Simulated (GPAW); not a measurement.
# Eigenchannels: Ru chain with one N atom in line

The transmission of a Ru chain with one N atom in line is taken apart here into eigenchannels, independent ways through the junction (PBE in GPAW, DZP basis). They are numbered by size at each energy, so that one number can stand for different waves at different energies. At some energies further channels pass something, which are left out here. Both spins are treated alike.

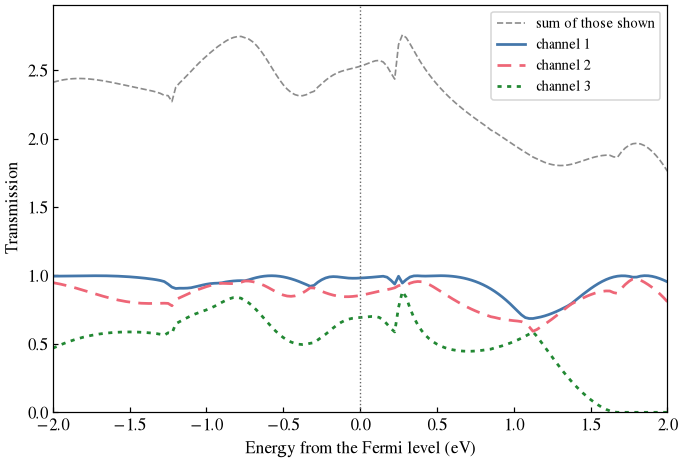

At the Fermi level channel 1, channel 2 and channel 3 pass 0.98, 0.85 and 0.69 of an electron wave for each spin. The leads are straight, evenly spaced chains, which a free chain of such atoms needn't be. Between the leads the chain isn't straight: an atom stands 0.5 Å off the axis.

Unless a measurement is named, the values are calculated.

Cost of the run (GPAW, transmission, PBE, LCAO, Ru16N, 17 atoms, k-mesh 1×1×2, basis dzp, transverse mesh 1×1): 5.7 min of wall time on 1 thread of Intel Xeon 6975P-C (Granite Rapids), shared host.
